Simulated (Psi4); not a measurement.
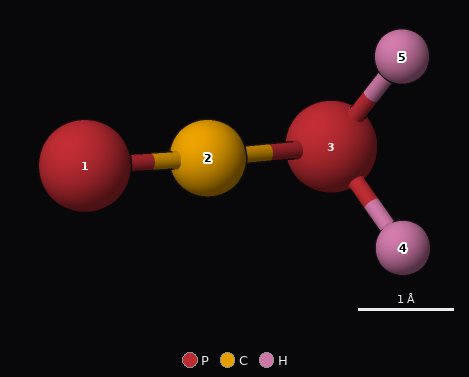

Fig. 1: The structure as given in the input (ball-and-stick view, seen at a tilt; atoms are numbered from 1 in the order of the input).

**Single-point calculation of CH$_{2}$P$_{2}$**

CH$_{2}$P$_{2}$, computed with B3LYP/cc-pVDZ, RKS (Psi4 1.11).

The geometry comes from this level: GFN2-xTB.

## Input file (calc.in)
```
memory 1600 MB

molecule {
  0 1
  P     -0.184270    -1.526160     1.855470
  C     -0.179400    -0.463280     0.711510
  P     -0.345190     0.838030    -0.445400
  H     -0.313860     0.025160    -1.585910
  H      1.022730     1.126250    -0.535670
  symmetry c1
}

set {
  puream true
  scf_type pk
  dft_radial_points 99
  dft_spherical_points 590
}

energy("b3lyp/cc-pVDZ")
print_variables()
```

Run on 1 thread of Intel Xeon (Sapphire Rapids), 16 GiB of memory available, shared host.

Launch command:
```bash
psi4 -i calc.in -o calc.out -n 1
```

## Log
```
Psi4 1.11 release

   => Loading Basis Set <=

    Name: CC-PVDZ
    Role: ORBITAL
    Keyword: BASIS

         ---------------------------------------------------------
                                   SCF
                              RKS Reference
                        1 Threads,   1525 MiB Core
         ---------------------------------------------------------

  ==> Geometry <==

    Molecular point group: c1
    Full point group: C1

    Geometry (in Angstrom), charge = 0, multiplicity = 1:

       Center              X                  Y                   Z               Mass
    ------------   -----------------  -----------------  -----------------  -----------------
         P            0.050551034238    -1.187668153900     1.196267540808    30.973761998420
         C            0.055421034238    -0.124788153900     0.052307540808    12.000000000000
         P           -0.110368965762     1.176521846100    -1.104602459192    30.973761998420
         H           -0.079038965762     0.363651846100    -2.245112459192     1.007825032230
         H            1.257551034238     1.464741846100    -1.194872459192     1.007825032230

  Running in c1 symmetry.

  Rotational constants: A =      4.41362  B =      0.09484  C =      0.09468 [cm^-1]
  Rotational constants: A = 132317.10046  B =   2843.32683  C =   2838.29453 [MHz]
  Nuclear repulsion =  112.277776165079032

  Charge       = 0
  Multiplicity = 1
  Electrons    = 38
  Nalpha       = 19
  Nbeta        = 19

  ==> Algorithm <==

  SCF Algorithm Type is PK.
  DIIS enabled.
  MOM disabled.
  Fractional occupation disabled.
  Guess Type is SAD.
  Energy threshold   = 1.00e-06
  Density threshold  = 1.00e-06
  Integral threshold = 1.00e-12

  ==> Primary Basis <==

  Basis Set: CC-PVDZ
    Blend: CC-PVDZ
    Number of shells: 28
    Number of basis functions: 60
    Number of Cartesian functions: 63
    Spherical Harmonics?: true
    Max angular momentum: 2

  ==> DFT Potential <==

   => LibXC <=

    Version 7.1.2

   => Composite Functional: B3LYP <=

    B3LYP Hyb-GGA Exchange-Correlation Functional

    Deriv               =              1
    GGA                 =           TRUE
    Meta                =          FALSE

    Exchange Hybrid     =           TRUE
    MP2 Hybrid          =          FALSE

   => Exchange Functionals <=

    0.0800   Slater exchange
    0.7200         Becke 88

   => Exact (HF) Exchange <=

    0.2000               HF

   => Correlation Functionals <=

    0.1900   Vosko, Wilk & Nusair (VWN5_RPA)
    0.8100   Lee, Yang & Parr

   => LibXC Density Thresholds  <==

    XC_HYB_GGA_XC_B3LYP:  1.00E-15

   => Molecular Quadrature <=

    Radial Scheme          =       TREUTLER
    Pruning Scheme         =           NONE
    Nuclear Scheme         =       TREUTLER

    Blocking Scheme        =         OCTREE
    BS radius alpha        =              1
    Pruning alpha          =              1
    Radial Points          =             99
    Spherical Points       =            590
    Total Points           =         273834
    Total Blocks           =           2078
    Max Points             =            256
    Max Functions          =             60
    Weights Tolerance      =       1.00E-15

  ==> Integral Setup <==

  Using in-core PK algorithm.
   Calculation information:
      Number of atoms:                   5
      Number of AO shells:              28
      Number of primitives:            132
      Number of atomic orbitals:        63
      Number of basis functions:        60

      Integral cutoff                 1.00e-12
      Number of threads:                 1

  Performing in-core PK
  Using 3350730 doubles for integral storage.
  We computed 82119 shell quartets total.
  Whereas there are 82621 unique shell quartets.

  ==> DiskJK: Disk-Based J/K Matrices <==

    J tasked:                  Yes
    K tasked:                  Yes
    wK tasked:                  No
    Memory [MiB]:              681
    Schwarz Cutoff:          1E-12

  Cached 100.0% of DFT collocation blocks in 0.452 [GiB].

  Minimum eigenvalue in the overlap matrix is 4.8896143849E-03.
  Reciprocal condition number of the overlap matrix is 1.1998181796E-03.
    Using symmetric orthogonalization.

  ==> Pre-Iterations <==

  SCF Guess: Superposition of Atomic Densities via on-the-fly atomic UHF (no occupation information).

   -------------------------
    Irrep   Nso     Nmo
   -------------------------
     A         60      60
   -------------------------
    Total      60      60
   -------------------------

  ==> Iterations <==

                        Total Energy        Delta E     RMS |[F,P]|

   @RKS iter SAD:  -721.64319974369619   -7.21643e+02   0.00000e+00
   @RKS iter   1:  -721.71155246064984   -6.83527e-02   1.15080e-02 DIIS/ADIIS
   @RKS iter   2:  -720.61642968815704    1.09512e+00   2.14699e-02 DIIS/ADIIS
   @RKS iter   3:  -721.97212831979937   -1.35570e+00   2.30079e-03 DIIS/ADIIS
   @RKS iter   4:  -721.98307448433491   -1.09462e-02   1.27533e-03 DIIS/ADIIS
   @RKS iter   5:  -721.98749157736665   -4.41709e-03   2.68796e-04 DIIS/ADIIS
   @RKS iter   6:  -721.98768975621942   -1.98179e-04   6.54150e-05 DIIS
   @RKS iter   7:  -721.98770000274783   -1.02465e-05   2.47735e-05 DIIS
   @RKS iter   8:  -721.98770119699384   -1.19425e-06   8.24395e-06 DIIS
   @RKS iter   9:  -721.98770133674623   -1.39752e-07   1.87634e-06 DIIS
   @RKS iter  10:  -721.98770134505048   -8.30426e-09   2.62503e-07 DIIS
  Energy and wave function converged.

  ==> Post-Iterations <==

   Electrons on quadrature grid:
      Ntotal   =   37.9999999551 ; deviation = -4.486e-08

    Orbital Energies [Eh]
    ---------------------

    Doubly Occupied:

       1A    -77.109006     2A    -77.082007     3A    -10.216809
       4A     -6.580487     5A     -6.555027     6A     -4.742674
       7A     -4.741774     8A     -4.737903     9A     -4.716485
      10A     -4.715289    11A     -4.713845    12A     -0.742580
      13A     -0.652819    14A     -0.470273    15A     -0.412942
      16A     -0.355219    17A     -0.321311    18A     -0.276035
      19A     -0.250020

    Virtual:

      20A     -0.061787    21A     -0.049777    22A      0.034556
      23A      0.044935    24A      0.067873    25A      0.136757
      26A      0.292704    27A      0.307623    28A      0.382695
      29A      0.386701    30A      0.389430    31A      0.402497
      32A      0.407539    33A      0.450516    34A      0.467552
      35A      0.481428    36A      0.483254    37A      0.523460
      38A      0.531837    39A      0.545840    40A      0.556321
      41A      0.562506    42A      0.665540    43A      0.731910
      44A      0.749437    45A      0.851576    46A      0.906201
      47A      0.962074    48A      1.021547    49A      1.152682
      50A      1.195424    51A      1.204829    52A      1.327785
      53A      1.367338    54A      1.431860    55A      1.585982
      56A      1.606325    57A      1.680775    58A      2.019666
      59A      2.051584    60A      2.166850

    Final Occupation by Irrep:
              A
    DOCC [    19 ]
    NA   [    19 ]
    NB   [    19 ]

  @RKS Final Energy:  -721.98770134505048

   => Energetics <=

    Nuclear Repulsion Energy =            112.2777761650790325
    One-Electron Energy =               -1219.5140805546193405
    Two-Electron Energy =                 427.6685408788381437
    DFT Exchange-Correlation Energy =     -42.4199378343482820
    Empirical Dispersion Energy =           0.0000000000000000
    VV10 Nonlocal Energy =                  0.0000000000000000
    Total Energy =                       -721.9877013450503682

Computation Completed

Properties will be evaluated at   0.000000,   0.000000,   0.000000 [a0]

Properties computed using the SCF density matrix

 Multipole Moments:

 ------------------------------------------------------------------------------------
     Multipole            Electronic (a.u.)      Nuclear  (a.u.)        Total (a.u.)
 ------------------------------------------------------------------------------------

 L = 1.  Multiply by 2.5417464519 to convert [e a0] to [Debye]
 Dipole X            :         -0.9973119            1.1598559            0.1625440
 Dipole Y            :         -1.6115397            1.7243187            0.1127789
 Dipole Z            :          2.9868731           -3.3092193           -0.3223462
 Magnitude           :                                                    0.3782152

 ------------------------------------------------------------------------------------

	total time  =          9 seconds =       0.15 minutes

  Variable Map:
  ----------------------------------------------------------------------------
  "CURRENT ENERGY"              =>    -721.987701345050
  "CURRENT REFERENCE ENERGY"    =>    -721.987701345050
  "DD SOLVATION ENERGY"         =>       0.000000000000
  "DFT FUNCTIONAL TOTAL ENERGY" =>    -721.987701345050
  "DFT TOTAL ENERGY"            =>    -721.987701345050
  "DFT VV10 ENERGY"             =>       0.000000000000
  "DFT XC ENERGY"               =>     -42.419937834348
  "GRID ELECTRONS ALPHA"        =>      18.999999977571
  "GRID ELECTRONS BETA"         =>      18.999999977571
  "GRID ELECTRONS TOTAL"        =>      37.999999955142
  "NUCLEAR REPULSION ENERGY"    =>     112.277776165079
  "ONE-ELECTRON ENERGY"         =>   -1219.514080554619
  "PCM POLARIZATION ENERGY"     =>       0.000000000000
  "PE ENERGY"                   =>       0.000000000000
  "SCF ITERATION ENERGY"        =>    -721.987701345050
  "SCF ITERATIONS"              =>      10.000000000000
  "SCF TOTAL ENERGY"            =>    -721.987701345050
  "TWO-ELECTRON ENERGY"         =>     427.668540878838
  "XC GRID RADIAL POINTS"       =>      99.000000000000
  "XC GRID SPHERICAL POINTS"    =>     590.000000000000
  "XC GRID TOTAL POINTS"        =>  273834.000000000000

  Array Variable Map:
  ----------------------------------------------------------------------------
  "CURRENT DIPOLE"              =>       0.162543976030 ... -0.322346224692 1 by 3
  "SCF DIPOLE"                  =>       0.162543976030 ... -0.322346224692 1 by 3
  "SCF TOTAL ENERGIES"          =>    -721.643199743696 ... -721.987701345050 1 by 11

    Psi4 run time: 0:00:09.01
```

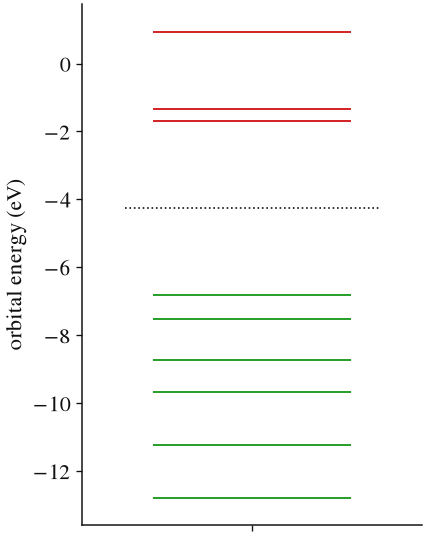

Fig. 2: Orbital energies near the frontier; the dotted line parts filled from empty levels, and levels within 0.02 eV of each other stand side by side. Highest filled −6.80 eV, lowest empty −1.68 eV, 5.12 eV apart.

## Summary

- outcome: converged
- total energy: −721.987701 hartree
- basis functions: 60
- HOMO: −6.80 eV
- LUMO: −1.68 eV
- dipole moment: 0.96 D
- wall time: 10 s
- peak memory: 0.79 GiB
